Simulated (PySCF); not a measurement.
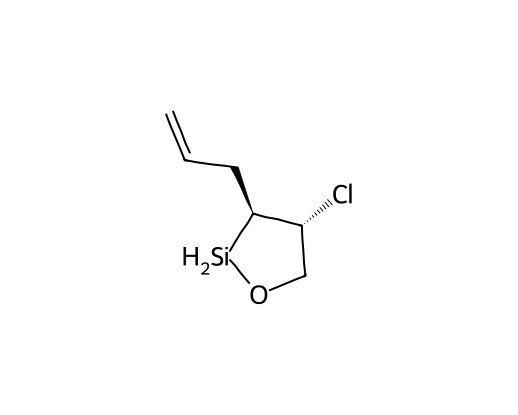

A structural formula.

Question: Give its SMILES.

Answer: C=CC[C@@H]1[SiH2]OC[C@H]1Cl

Question: What is the molecular formula?

Answer: C6H11ClOSi.

Question: An optimisation with PBE0-D3(BJ)/def2-SVP gave a structure of which point group?

Answer: C1.

More results for the same structure follow; atom numbers are the same in all pictures, views and colours differ. The geometry was computed by an optimisation with PBE0-D3(BJ)/def2-SVP. No frequency run is at hand to confirm it as a minimum.

Shape

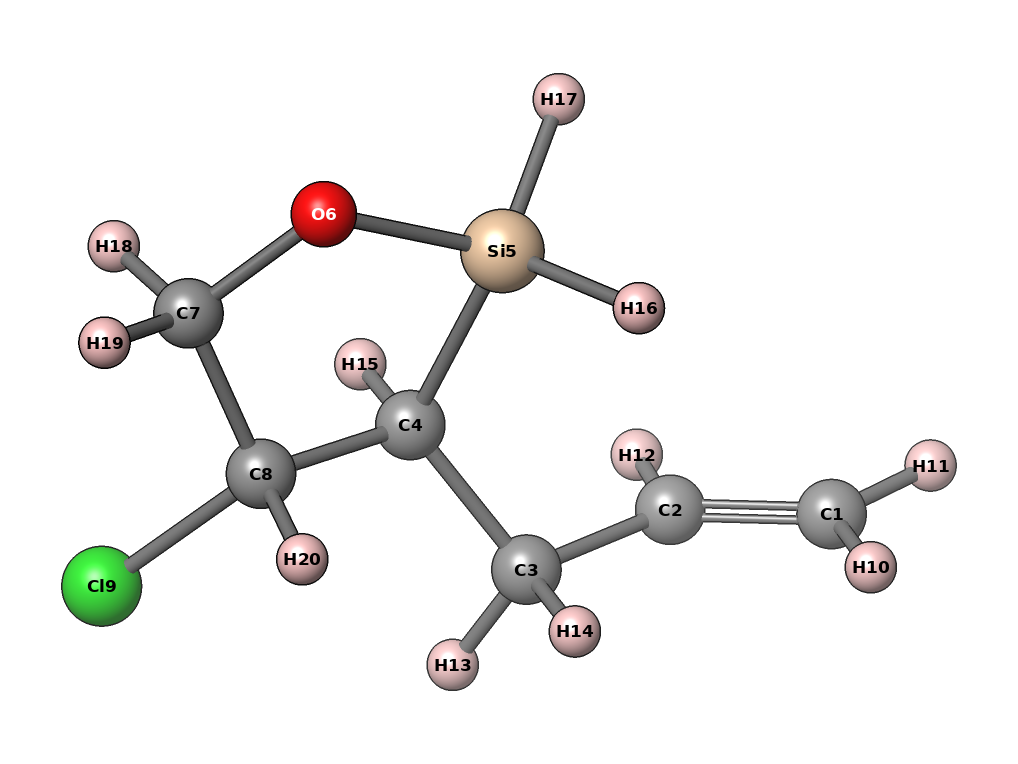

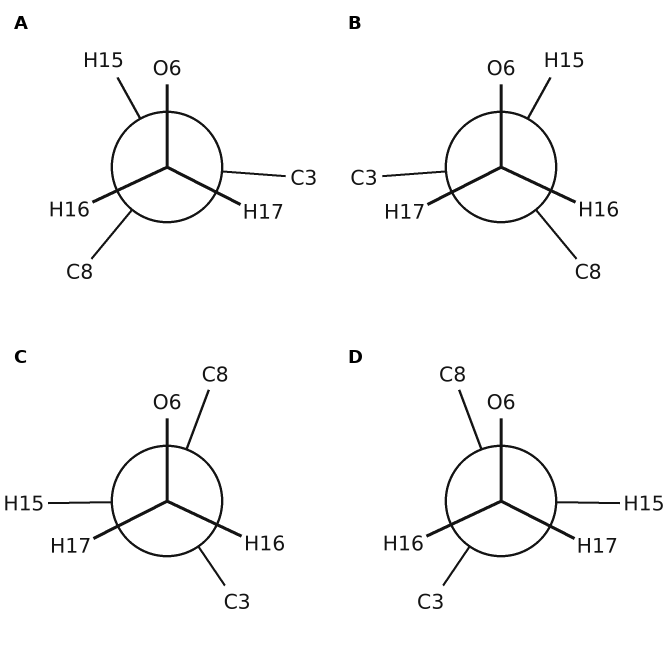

Distant atoms are faded towards the background colour. Bonds that would overlap in a projection are set slightly apart. No frequency run is at hand to confirm it as a minimum.

Question: Which Newman projection shows the view along Si5–C4, with Si5 in front?

Answer: D. The torsion angle O6–Si5–C4–C3 is −146°, anticlinal.

Bond orders

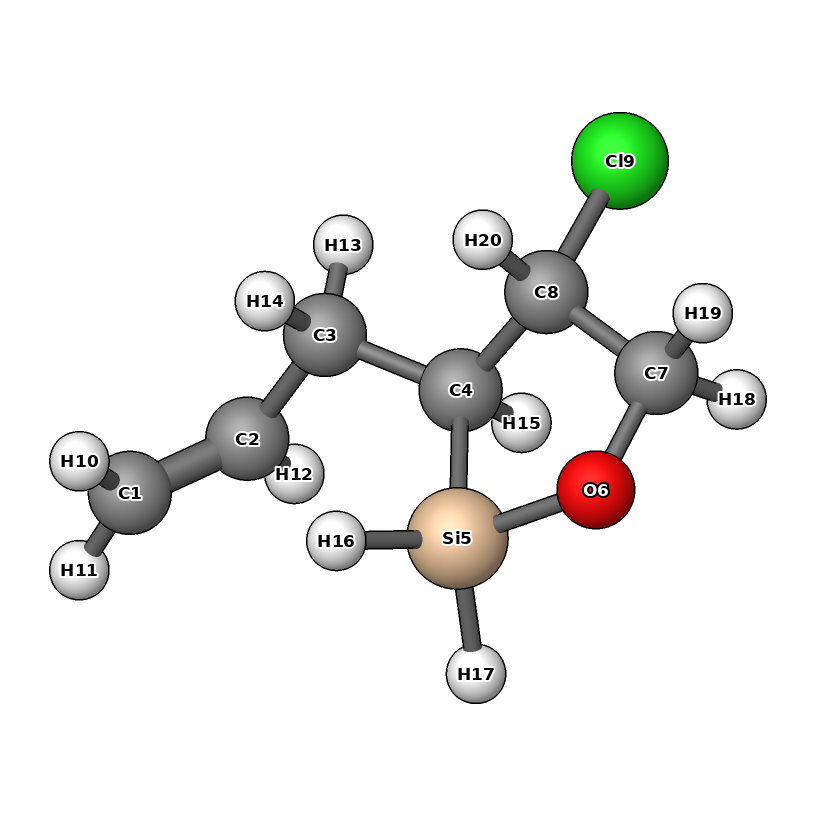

The thickness of each stick grows with its Mayer bond order. No frequency run is at hand to confirm it as a minimum. Level of theory: PBE0/pcSseg-1 (PySCF 2.14.0).

Question: Which bond between heavy atoms has the highest Mayer bond order?

Answer: C1–C2, 1.98, at a length of 1.334 Å.

List the Mayer bond orders of C1–C2, C2–C3, C3–C4, C4–Si5, C4–C8, Si5–O6, O6–C7, C7–C8, C8–Cl9 (bonds between heavy atoms, one of each equivalent set).

```csv
bond,Mayer order,length (Å)
C1–C2,1.98,1.334
C2–C3,1.04,1.496
C3–C4,1.00,1.526
C4–Si5,0.85,1.900
C4–C8,0.95,1.522
Si5–O6,0.93,1.688
O6–C7,0.91,1.409
C7–C8,0.98,1.531
C8–Cl9,1.01,1.794
```

Electronic properties

No frequency run is at hand to confirm it as a minimum. Properties computed with PBE/pcSseg-1, gas phase (PySCF 2.14.0).

Predict the main results.

- dipole moment: 1.27 D
- HOMO energy (Kohn–Sham orbital): −6.58 eV
- LUMO energy (Kohn–Sham orbital): −1.08 eV
- HOMO–LUMO gap: 5.50 eV

Ring current

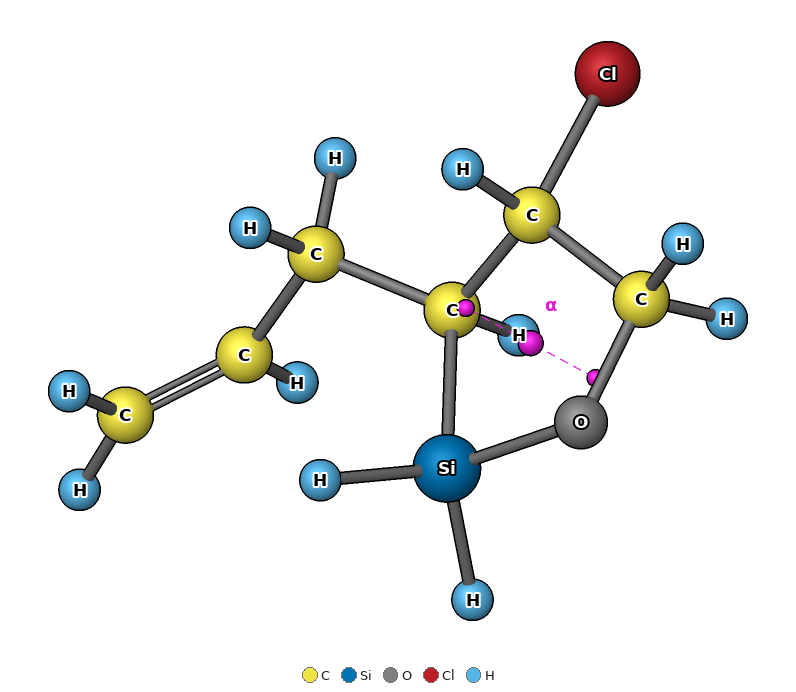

The small points mark where nucleus-independent chemical shifts (NICS) were computed: at the centre of each lettered ring and 1 Å above and below it. No frequency run is at hand to confirm it as a minimum. Method: GIAO PBE0/pcSseg-1 NMR shielding, non-relativistic, gas phase (PySCF 2.14.0).

Give NICS(0), NICS(1) and the out-of-plane component NICS(1)zz for each ring (means of the two sides).

| ring | members | NICS(0) | NICS(1) | NICS(1)zz |
| --- | --- | --- | --- | --- |
| α | C3OSi | −5.9 | −3.3 | −1.5 |

Values in ppm.

Question: What do the values say about the ring currents?

Answer: Ring α: weak, as in a non-aromatic ring. NICS is one index among several.

Wall times with 20 atoms in the input: PBE/pcSseg-1 NMR shielding, 98 s; PBE0/pcSseg-1 NMR shielding, 98 s; PBE0-D3(BJ)/def2-SVP geometry optimisation, 3.5 min. They ran on one thread of Arm Neoverse N1. Each time covers all that its run computed. The hosts were shared, so the times are rough.
